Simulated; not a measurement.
**Run report: BCl3, molecular dynamics (part 1 of 3)**

The run: molecular dynamics of BCl3. Method and program: RKS PBE0-D4/def2-SVP.

It belongs to a series of runs on one base structure; here: dynamics from the start.

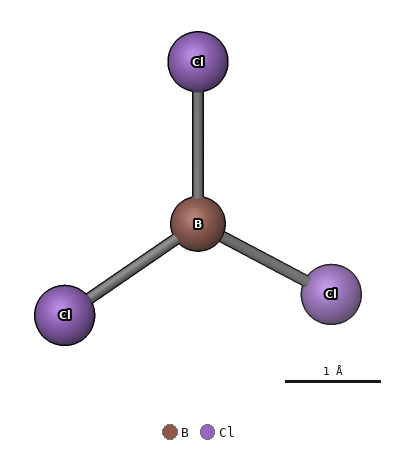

Figure 1. The structure as given in the input (ball-and-stick view, seen at a tilt).

**Input**
```yaml
crystal:
  periodic: [false, false, false]
  atoms:
    - { symbol: B, position_ang: [0.0, -4.0e-06, -5.0e-06] }
    - { symbol: Cl, position_ang: [0.0, 1.0e-06, 1.741644] }
    - { symbol: Cl, position_ang: [1.508312, 1.0e-06, -0.870819] }
    - { symbol: Cl, position_ang: [-1.508312, 1.0e-06, -0.870819] }
basis:
  gaussian: { orbitals: def2-SVP }
hamiltonian:
  xc: pbe0
  dispersion: d4
md:
  timestep: 2.0
  n_steps: 100
  ensemble: nvt_nose_hoover
  temperature: 1000.0
  initial_velocities: maxwell_boltzmann
  seed: 843862
```

Machine: 1 thread of Intel Xeon (Granite Rapids), 32 GiB of memory available, shared host.

Command:
```bash
dft run input.yaml --threads 1 --pin off --max-ram 2048MiB --backend cpu --events-out ev --progress --plain --runs-dir out
```

**What the program printed**
```
Engine: dft, x86_64-unknown-linux-gnu
Functional definition: PBE0
  parameter a = 0.25
  parameter kappa = 0.804
  parameter beta = 0.06672455060314922
  exchange = (1 - a)*pbe_x(kappa = kappa, mu = beta*pi^2/3) + a*exact_x
  correlation = pbe_c(beta = beta)
680 factors; integrals over basis functions are off by at most 3.2e-4 eV
mean field evaluation 1: about -38221.9843 eV, gradient 8.2e0 eV
mean field evaluation 2: about -38222.1075 eV, gradient 5.1e0 eV
mean field evaluation 4: about -38222.1596 eV, gradient 5.8e-1 eV
mean field evaluation 8: about -38222.2078 eV, gradient 6.2e-3 eV
mean field -38222.20778449 eV, -1404.6402281369 hartree, gradient 4.8e-5 eV, S^2 0.000000; 0 other end points of the search recorded, 0 dependent functions left out
the calculation of the forces begins
reference -38222.20780175 eV, -1404.6402287715 hartree; 28, 28 occupied and 40, 40 virtual orbitals, 680 factors
md step     0: t =     0.00 fs  T =  1000.0 K  F+E_penalty+E_count = -38222.32223693 eV  E_kin = 0.258520 eV  conserved = -38222.06371693 eV  (25 SCF iters)
these checks for a lower state are left out or cut short: starts, cluster_reference, orbital_swaps, neighbouring_geometries, increment
680 factors; integrals over basis functions are off by at most 2.9e-4 eV
mean field evaluation 16: about -38222.1428 eV, gradient 8.0e-3 eV
mean field -38222.19104590 eV, -1404.6396130053 hartree, gradient 7.2e-6 eV, S^2 0.000000; 0 other end points of the search recorded, 0 dependent functions left out
the calculation of the forces begins
reference -38222.19106308 eV, -1404.6396136366 hartree; 28, 28 occupied and 40, 40 virtual orbitals, 680 factors
md step     1: t =     2.00 fs  T =   937.3 K  F+E_penalty+E_count = -38222.30588070 eV  E_kin = 0.242319 eV  conserved = -38222.06356354 eV  (28 SCF iters, 3 dispersion substeps)
[... from here on the SCF iterations and repeated set-up lines of each step are left out, up to the last step ...]
md step     2: t =     4.00 fs  T =   769.9 K  F+E_penalty+E_count = -38222.26161444 eV  E_kin = 0.199027 eV  conserved = -38222.06260324 eV  (28 SCF iters, 3 dispersion substeps)
md step     3: t =     6.00 fs  T =   557.4 K  F+E_penalty+E_count = -38222.20529313 eV  E_kin = 0.144099 eV  conserved = -38222.06125186 eV  (28 SCF iters, 3 dispersion substeps)
md step     4: t =     8.00 fs  T =   379.3 K  F+E_penalty+E_count = -38222.15820796 eV  E_kin = 0.098051 eV  conserved = -38222.06028544 eV  (28 SCF iters, 3 dispersion substeps)
md step     5: t =    10.00 fs  T =   290.7 K  F+E_penalty+E_count = -38222.13527509 eV  E_kin = 0.075160 eV  conserved = -38222.06033759 eV  (28 SCF iters, 3 dispersion substeps)
md step     6: t =    12.00 fs  T =   289.2 K  F+E_penalty+E_count = -38222.13577391 eV  E_kin = 0.074763 eV  conserved = -38222.06135699 eV  (28 SCF iters, 3 dispersion substeps)
md step     7: t =    14.00 fs  T =   318.7 K  F+E_penalty+E_count = -38222.14444228 eV  E_kin = 0.082395 eV  conserved = -38222.06256902 eV  (28 SCF iters, 3 dispersion substeps)
md step     8: t =    16.00 fs  T =   314.1 K  F+E_penalty+E_count = -38222.14341083 eV  E_kin = 0.081196 eV  conserved = -38222.06296412 eV  (28 SCF iters, 3 dispersion substeps)
md step     9: t =    18.00 fs  T =   256.9 K  F+E_penalty+E_count = -38222.12744752 eV  E_kin = 0.066412 eV  conserved = -38222.06203113 eV  (29 SCF iters, 3 dispersion substeps)
md step    10: t =    20.00 fs  T =   200.8 K  F+E_penalty+E_count = -38222.11109293 eV  E_kin = 0.051903 eV  conserved = -38222.06041758 eV  (29 SCF iters, 3 dispersion substeps)
md step    11: t =    22.00 fs  T =   233.2 K  F+E_penalty+E_count = -38222.11844373 eV  E_kin = 0.060279 eV  conserved = -38222.05965112 eV  (29 SCF iters, 3 dispersion substeps)
md step    12: t =    24.00 fs  T =   395.0 K  F+E_penalty+E_count = -38222.16078483 eV  E_kin = 0.102124 eV  conserved = -38222.06057513 eV  (28 SCF iters, 3 dispersion substeps)
md step    13: t =    26.00 fs  T =   636.5 K  F+E_penalty+E_count = -38222.22424409 eV  E_kin = 0.164545 eV  conserved = -38222.06237974 eV  (29 SCF iters, 3 dispersion substeps)
md step    14: t =    28.00 fs  T =   855.1 K  F+E_penalty+E_count = -38222.28086978 eV  E_kin = 0.221062 eV  conserved = -38222.06365598 eV  (29 SCF iters, 3 dispersion substeps)
md step    15: t =    30.00 fs  T =   969.9 K  F+E_penalty+E_count = -38222.30922199 eV  E_kin = 0.250743 eV  conserved = -38222.06379279 eV  (29 SCF iters, 3 dispersion substeps)
md step    16: t =    32.00 fs  T =   960.9 K  F+E_penalty+E_count = -38222.30461086 eV  E_kin = 0.248413 eV  conserved = -38222.06307897 eV  (29 SCF iters, 3 dispersion substeps)
md step    17: t =    34.00 fs  T =   859.7 K  F+E_penalty+E_count = -38222.27595460 eV  E_kin = 0.222241 eV  conserved = -38222.06209215 eV  (24 SCF iters, 3 dispersion substeps)
md step    18: t =    36.00 fs  T =   718.5 K  F+E_penalty+E_count = -38222.23733480 eV  E_kin = 0.185756 eV  conserved = -38222.06128667 eV  (29 SCF iters, 3 dispersion substeps)
md step    19: t =    38.00 fs  T =   583.3 K  F+E_penalty+E_count = -38222.20080668 eV  E_kin = 0.150788 eV  conserved = -38222.06086935 eV  (29 SCF iters, 3 dispersion substeps)
md step    20: t =    40.00 fs  T =   479.0 K  F+E_penalty+E_count = -38222.17281854 eV  E_kin = 0.123828 eV  conserved = -38222.06082482 eV  (29 SCF iters, 3 dispersion substeps)
md step    21: t =    42.00 fs  T =   409.3 K  F+E_penalty+E_count = -38222.15410434 eV  E_kin = 0.105808 eV  conserved = -38222.06100694 eV  (29 SCF iters, 3 dispersion substeps)
md step    22: t =    44.00 fs  T =   363.7 K  F+E_penalty+E_count = -38222.14173683 eV  E_kin = 0.094017 eV  conserved = -38222.06124748 eV  (28 SCF iters, 3 dispersion substeps)
md step    23: t =    46.00 fs  T =   327.2 K  F+E_penalty+E_count = -38222.13170187 eV  E_kin = 0.084584 eV  conserved = -38222.06142720 eV  (29 SCF iters, 3 dispersion substeps)
md step    24: t =    48.00 fs  T =   287.9 K  F+E_penalty+E_count = -38222.12086752 eV  E_kin = 0.074437 eV  conserved = -38222.06148430 eV  (29 SCF iters, 3 dispersion substeps)
md step    25: t =    50.00 fs  T =   241.6 K  F+E_penalty+E_count = -38222.10810735 eV  E_kin = 0.062458 eV  conserved = -38222.06139005 eV  (29 SCF iters, 3 dispersion substeps)
md step    26: t =    52.00 fs  T =   193.7 K  F+E_penalty+E_count = -38222.09485626 eV  E_kin = 0.050067 eV  conserved = -38222.06113365 eV  (29 SCF iters, 3 dispersion substeps)
md step    27: t =    54.00 fs  T =   160.0 K  F+E_penalty+E_count = -38222.08525280 eV  E_kin = 0.041374 eV  conserved = -38222.06074760 eV  (29 SCF iters, 3 dispersion substeps)
md step    28: t =    56.00 fs  T =   164.5 K  F+E_penalty+E_count = -38222.08549506 eV  E_kin = 0.042526 eV  conserved = -38222.06035320 eV  (29 SCF iters, 3 dispersion substeps)
md step    29: t =    58.00 fs  T =   231.0 K  F+E_penalty+E_count = -38222.10182042 eV  E_kin = 0.059715 eV  conserved = -38222.06016051 eV  (24 SCF iters, 3 dispersion substeps)
md step    30: t =    60.00 fs  T =   371.2 K  F+E_penalty+E_count = -38222.13720947 eV  E_kin = 0.095967 eV  conserved = -38222.06037651 eV  (23 SCF iters, 3 dispersion substeps)
md step    31: t =    62.00 fs  T =   572.9 K  F+E_penalty+E_count = -38222.18825508 eV  E_kin = 0.148102 eV  conserved = -38222.06105667 eV  (28 SCF iters, 3 dispersion substeps)
md step    32: t =    64.00 fs  T =   796.5 K  F+E_penalty+E_count = -38222.24438721 eV  E_kin = 0.205923 eV  conserved = -38222.06202343 eV  (28 SCF iters, 3 dispersion substeps)
md step    33: t =    66.00 fs  T =   985.6 K  F+E_penalty+E_count = -38222.29064417 eV  E_kin = 0.254804 eV  conserved = -38222.06293067 eV  (28 SCF iters, 3 dispersion substeps)
md step    34: t =    68.00 fs  T =  1086.7 K  F+E_penalty+E_count = -38222.31308631 eV  E_kin = 0.280928 eV  conserved = -38222.06340781 eV  (29 SCF iters, 3 dispersion substeps)
md step    35: t =    70.00 fs  T =  1071.6 K  F+E_penalty+E_count = -38222.30461622 eV  E_kin = 0.277026 eV  conserved = -38222.06320554 eV  (24 SCF iters, 3 dispersion substeps)
md step    36: t =    72.00 fs  T =   952.6 K  F+E_penalty+E_count = -38222.26883141 eV  E_kin = 0.246255 eV  conserved = -38222.06232368 eV  (29 SCF iters, 3 dispersion substeps)
md step    37: t =    74.00 fs  T =   781.5 K  F+E_penalty+E_count = -38222.21982044 eV  E_kin = 0.202042 eV  conserved = -38222.06111671 eV  (28 SCF iters, 3 dispersion substeps)
md step    38: t =    76.00 fs  T =   628.4 K  F+E_penalty+E_count = -38222.17637728 eV  E_kin = 0.162442 eV  conserved = -38222.06026049 eV  (29 SCF iters, 3 dispersion substeps)
md step    39: t =    78.00 fs  T =   542.0 K  F+E_penalty+E_count = -38222.15160882 eV  E_kin = 0.140116 eV  conserved = -38222.06037218 eV  (28 SCF iters, 3 dispersion substeps)
md step    40: t =    80.00 fs  T =   517.0 K  F+E_penalty+E_count = -38222.14384408 eV  E_kin = 0.133653 eV  conserved = -38222.06146062 eV  (28 SCF iters, 3 dispersion substeps)
md step    41: t =    82.00 fs  T =   494.2 K  F+E_penalty+E_count = -38222.13685667 eV  E_kin = 0.127765 eV  conserved = -38222.06272317 eV  (29 SCF iters, 3 dispersion substeps)
md step    42: t =    84.00 fs  T =   407.1 K  F+E_penalty+E_count = -38222.11234606 eV  E_kin = 0.105240 eV  conserved = -38222.06291758 eV  (29 SCF iters, 3 dispersion substeps)
md step    43: t =    86.00 fs  T =   250.5 K  F+E_penalty+E_count = -38222.06862321 eV  E_kin = 0.064753 eV  conserved = -38222.06133104 eV  (29 SCF iters, 3 dispersion substeps)
md step    44: t =    88.00 fs  T =   115.4 K  F+E_penalty+E_count = -38222.03035900 eV  E_kin = 0.029825 eV  conserved = -38222.05895230 eV  (29 SCF iters, 3 dispersion substeps)
md step    45: t =    90.00 fs  T =   131.8 K  F+E_penalty+E_count = -38222.03309814 eV  E_kin = 0.034082 eV  conserved = -38222.05811419 eV  (29 SCF iters, 3 dispersion substeps)
md step    46: t =    92.00 fs  T =   348.6 K  F+E_penalty+E_count = -38222.08946397 eV  E_kin = 0.090108 eV  conserved = -38222.05983463 eV  (28 SCF iters, 3 dispersion substeps)
md step    47: t =    94.00 fs  T =   677.4 K  F+E_penalty+E_count = -38222.17404369 eV  E_kin = 0.175120 eV  conserved = -38222.06245117 eV  (29 SCF iters, 3 dispersion substeps)
md step    48: t =    96.00 fs  T =   969.2 K  F+E_penalty+E_count = -38222.24584539 eV  E_kin = 0.250548 eV  conserved = -38222.06383148 eV  (29 SCF iters, 3 dispersion substeps)
md step    49: t =    98.00 fs  T =  1126.3 K  F+E_penalty+E_count = -38222.27967505 eV  E_kin = 0.291177 eV  conserved = -38222.06349045 eV  (29 SCF iters, 3 dispersion substeps)
md step    50: t =   100.00 fs  T =  1143.7 K  F+E_penalty+E_count = -38222.27584742 eV  E_kin = 0.295660 eV  conserved = -38222.06223505 eV  (29 SCF iters, 3 dispersion substeps)
md step    51: t =   102.00 fs  T =  1075.6 K  F+E_penalty+E_count = -38222.25008594 eV  E_kin = 0.278069 eV  conserved = -38222.06101118 eV  (29 SCF iters, 3 dispersion substeps)
md step    52: t =   104.00 fs  T =   984.9 K  F+E_penalty+E_count = -38222.21944148 eV  E_kin = 0.254604 eV  conserved = -38222.06033718 eV  (25 SCF iters, 3 dispersion substeps)
md step    53: t =   106.00 fs  T =   909.1 K  F+E_penalty+E_count = -38222.19371000 eV  E_kin = 0.235011 eV  conserved = -38222.06024614 eV  (29 SCF iters, 3 dispersion substeps)
md step    54: t =   108.00 fs  T =   854.2 K  F+E_penalty+E_count = -38222.17405281 eV  E_kin = 0.220818 eV  conserved = -38222.06048642 eV  (29 SCF iters, 3 dispersion substeps)
md step    55: t =   110.00 fs  T =   805.3 K  F+E_penalty+E_count = -38222.15625537 eV  E_kin = 0.208184 eV  conserved = -38222.06077198 eV  (29 SCF iters, 3 dispersion substeps)
md step    56: t =   112.00 fs  T =   742.3 K  F+E_penalty+E_count = -38222.13496480 eV  E_kin = 0.191899 eV  conserved = -38222.06092842 eV  (29 SCF iters, 3 dispersion substeps)
md step    57: t =   114.00 fs  T =   650.9 K  F+E_penalty+E_count = -38222.10657747 eV  E_kin = 0.168269 eV  conserved = -38222.06089874 eV  (29 SCF iters, 3 dispersion substeps)
md step    58: t =   116.00 fs  T =   527.8 K  F+E_penalty+E_count = -38222.07045428 eV  E_kin = 0.136443 eV  conserved = -38222.06067983 eV  (29 SCF iters, 3 dispersion substeps)
md step    59: t =   118.00 fs  T =   382.3 K  F+E_penalty+E_count = -38222.02922767 eV  E_kin = 0.098841 eV  conserved = -38222.06027553 eV  (29 SCF iters, 3 dispersion substeps)
md step    60: t =   120.00 fs  T =   236.9 K  F+E_penalty+E_count = -38221.98881833 eV  E_kin = 0.061244 eV  conserved = -38222.05971098 eV  (29 SCF iters, 3 dispersion substeps)
md step    61: t =   122.00 fs  T =   125.2 K  F+E_penalty+E_count = -38221.95796930 eV  E_kin = 0.032373 eV  conserved = -38222.05908429 eV  (29 SCF iters, 3 dispersion substeps)
md step    62: t =   124.00 fs  T =    86.2 K  F+E_penalty+E_count = -38221.94658198 eV  E_kin = 0.022289 eV  conserved = -38222.05859451 eV  (29 SCF iters, 3 dispersion substeps)
md step    63: t =   126.00 fs  T =   151.9 K  F+E_penalty+E_count = -38221.96251606 eV  E_kin = 0.039275 eV  conserved = -38222.05848541 eV  (23 SCF iters, 3 dispersion substeps)
md step    64: t =   128.00 fs  T =   332.9 K  F+E_penalty+E_count = -38222.00774985 eV  E_kin = 0.086055 eV  conserved = -38222.05890862 eV  (24 SCF iters, 3 dispersion substeps)
md step    65: t =   130.00 fs  T =   608.2 K  F+E_penalty+E_count = -38222.07594007 eV  E_kin = 0.157242 eV  conserved = -38222.05981016 eV  (29 SCF iters, 3 dispersion substeps)
md step    66: t =   132.00 fs  T =   927.2 K  F+E_penalty+E_count = -38222.15309884 eV  E_kin = 0.239705 eV  conserved = -38222.06094422 eV  (28 SCF iters, 3 dispersion substeps)
md step    67: t =   134.00 fs  T =  1222.0 K  F+E_penalty+E_count = -38222.22131516 eV  E_kin = 0.315923 eV  conserved = -38222.06198466 eV  (29 SCF iters, 3 dispersion substeps)
md step    68: t =   136.00 fs  T =  1427.6 K  F+E_penalty+E_count = -38222.26399141 eV  E_kin = 0.369075 eV  conserved = -38222.06260561 eV  (29 SCF iters, 3 dispersion substeps)
md step    69: t =   138.00 fs  T =  1502.9 K  F+E_penalty+E_count = -38222.27122896 eV  E_kin = 0.388536 eV  conserved = -38222.06252399 eV  (29 SCF iters, 3 dispersion substeps)
md step    70: t =   140.00 fs  T =  1449.1 K  F+E_penalty+E_count = -38222.24435499 eV  E_kin = 0.374623 eV  conserved = -38222.06162427 eV  (24 SCF iters, 3 dispersion substeps)
md step    71: t =   142.00 fs  T =  1316.5 K  F+E_penalty+E_count = -38222.19750068 eV  E_kin = 0.340343 eV  conserved = -38222.06018979 eV  (29 SCF iters, 3 dispersion substeps)
md step    72: t =   144.00 fs  T =  1186.2 K  F+E_penalty+E_count = -38222.15272774 eV  E_kin = 0.306663 eV  conserved = -38222.05905136 eV  (29 SCF iters, 3 dispersion substeps)
md step    73: t =   146.00 fs  T =  1122.1 K  F+E_penalty+E_count = -38222.12718015 eV  E_kin = 0.290086 eV  conserved = -38222.05916097 eV  (29 SCF iters, 3 dispersion substeps)
md step    74: t =   148.00 fs  T =  1117.8 K  F+E_penalty+E_count = -38222.11893466 eV  E_kin = 0.288974 eV  conserved = -38222.06074699 eV  (28 SCF iters, 3 dispersion substeps)
md step    75: t =   150.00 fs  T =  1084.2 K  F+E_penalty+E_count = -38222.10389681 eV  E_kin = 0.280280 eV  conserved = -38222.06288171 eV  (28 SCF iters, 3 dispersion substeps)
md step    76: t =   152.00 fs  T =   904.6 K  F+E_penalty+E_count = -38222.05065617 eV  E_kin = 0.233860 eV  conserved = -38222.06364258 eV  (28 SCF iters, 3 dispersion substeps)
md step    77: t =   154.00 fs  T =   548.3 K  F+E_penalty+E_count = -38221.95048331 eV  E_kin = 0.141745 eV  conserved = -38222.06109070 eV  (28 SCF iters, 3 dispersion substeps)
md step    78: t =   156.00 fs  T =   168.9 K  F+E_penalty+E_count = -38221.84465483 eV  E_kin = 0.043668 eV  conserved = -38222.05606360 eV  (28 SCF iters, 3 dispersion substeps)
md step    79: t =   158.00 fs  T =    42.7 K  F+E_penalty+E_count = -38221.80865255 eV  E_kin = 0.011030 eV  conserved = -38222.05350952 eV  (28 SCF iters, 3 dispersion substeps)
md step    80: t =   160.00 fs  T =   314.3 K  F+E_penalty+E_count = -38221.88064140 eV  E_kin = 0.081265 eV  conserved = -38222.05663609 eV  (28 SCF iters, 3 dispersion substeps)
md step    81: t =   162.00 fs  T =   834.4 K  F+E_penalty+E_count = -38222.01580566 eV  E_kin = 0.215708 eV  conserved = -38222.06178709 eV  (29 SCF iters, 3 dispersion substeps)
md step    82: t =   164.00 fs  T =  1314.7 K  F+E_penalty+E_count = -38222.13409639 eV  E_kin = 0.339882 eV  conserved = -38222.06410398 eV  (29 SCF iters, 3 dispersion substeps)
md step    83: t =   166.00 fs  T =  1581.2 K  F+E_penalty+E_count = -38222.19111890 eV  E_kin = 0.408762 eV  conserved = -38222.06303058 eV  (29 SCF iters, 3 dispersion substeps)
md step    84: t =   168.00 fs  T =  1643.7 K  F+E_penalty+E_count = -38222.19324361 eV  E_kin = 0.424927 eV  conserved = -38222.06060178 eV  (29 SCF iters, 3 dispersion substeps)
md step    85: t =   170.00 fs  T =  1610.4 K  F+E_penalty+E_count = -38222.17140000 eV  E_kin = 0.416326 eV  conserved = -38222.05863466 eV  (29 SCF iters, 3 dispersion substeps)
md step    86: t =   172.00 fs  T =  1583.1 K  F+E_penalty+E_count = -38222.15302509 eV  E_kin = 0.409260 eV  conserved = -38222.05795357 eV  (29 SCF iters, 3 dispersion substeps)
md step    87: t =   174.00 fs  T =  1600.1 K  F+E_penalty+E_count = -38222.14770456 eV  E_kin = 0.413648 eV  conserved = -38222.05840688 eV  (25 SCF iters, 3 dispersion substeps)
md step    88: t =   176.00 fs  T =  1635.3 K  F+E_penalty+E_count = -38222.14778966 eV  E_kin = 0.422760 eV  conserved = -38222.05926366 eV  (29 SCF iters, 3 dispersion substeps)
md step    89: t =   178.00 fs  T =  1633.8 K  F+E_penalty+E_count = -38222.13845582 eV  E_kin = 0.422369 eV  conserved = -38222.05985274 eV  (29 SCF iters, 3 dispersion substeps)
md step    90: t =   180.00 fs  T =  1549.8 K  F+E_penalty+E_count = -38222.10796718 eV  E_kin = 0.400667 eV  conserved = -38222.05991166 eV  (29 SCF iters, 3 dispersion substeps)
md step    91: t =   182.00 fs  T =  1366.8 K  F+E_penalty+E_count = -38222.05249314 eV  E_kin = 0.353341 eV  conserved = -38222.05949573 eV  (29 SCF iters, 3 dispersion substeps)
md step    92: t =   184.00 fs  T =  1098.1 K  F+E_penalty+E_count = -38221.97603360 eV  E_kin = 0.283879 eV  conserved = -38222.05876764 eV  (29 SCF iters, 3 dispersion substeps)
md step    93: t =   186.00 fs  T =   780.5 K  F+E_penalty+E_count = -38221.88837560 eV  E_kin = 0.201762 eV  conserved = -38222.05785261 eV  (29 SCF iters, 3 dispersion substeps)
md step    94: t =   188.00 fs  T =   466.0 K  F+E_penalty+E_count = -38221.80308909 eV  E_kin = 0.120473 eV  conserved = -38222.05686399 eV  (29 SCF iters, 3 dispersion substeps)
md step    95: t =   190.00 fs  T =   214.2 K  F+E_penalty+E_count = -38221.73546403 eV  E_kin = 0.055367 eV  conserved = -38222.05597291 eV  (29 SCF iters, 3 dispersion substeps)
md step    96: t =   192.00 fs  T =    80.2 K  F+E_penalty+E_count = -38221.69955873 eV  E_kin = 0.020729 eV  conserved = -38222.05541158 eV  (29 SCF iters, 3 dispersion substeps)
md step    97: t =   194.00 fs  T =   100.8 K  F+E_penalty+E_count = -38221.70441040 eV  E_kin = 0.026047 eV  conserved = -38222.05538222 eV  (23 SCF iters, 3 dispersion substeps)
md step    98: t =   196.00 fs  T =   281.7 K  F+E_penalty+E_count = -38221.75080678 eV  E_kin = 0.072822 eV  conserved = -38222.05592776 eV  (29 SCF iters, 3 dispersion substeps)
md step    99: t =   198.00 fs  T =   594.4 K  F+E_penalty+E_count = -38221.83049590 eV  E_kin = 0.153653 eV  conserved = -38222.05689500 eV  (28 SCF iters, 3 dispersion substeps)
these checks for a lower state are left out or cut short: starts, cluster_reference, orbital_swaps, neighbouring_geometries, increment
680 factors; integrals over basis functions are off by at most 2.8e-4 eV
mean field -38221.81722276 eV, -1404.6258752581 hartree, gradient 6.2e-6 eV, S^2 0.000000; 0 other end points of the search recorded, 0 dependent functions left out
the calculation of the forces begins
reference -38221.81724055 eV, -1404.6258759121 hartree; 28, 28 occupied and 40, 40 virtual orbitals, 680 factors
680 factors; integrals over basis functions are off by at most 2.8e-4 eV
mean field evaluation 800: about -38221.8172 eV, gradient 4.9e-5 eV
mean field -38221.81722276 eV, -1404.6258752581 hartree, gradient 6.2e-6 eV, S^2 0.000000; 1 other end points of the search recorded, 0 dependent functions left out
the calculation of the forces begins
reference -38221.81724055 eV, -1404.6258759121 hartree; 28, 28 occupied and 40, 40 virtual orbitals, 680 factors
md step   100: t =   200.00 fs  T =   983.1 K  F+E_penalty+E_count = -38221.92841030 eV  E_kin = 0.254163 eV  conserved = -38222.05803087 eV  (25 SCF iters, 3 dispersion substeps)
```

Run time: the PBE0-D4/def2-SVP dynamics run behind this (4 atoms in its input) took 1.7 min on one thread of Intel Xeon 6975P-C (Granite Rapids). The machine was shared with other jobs. The program was a development build.
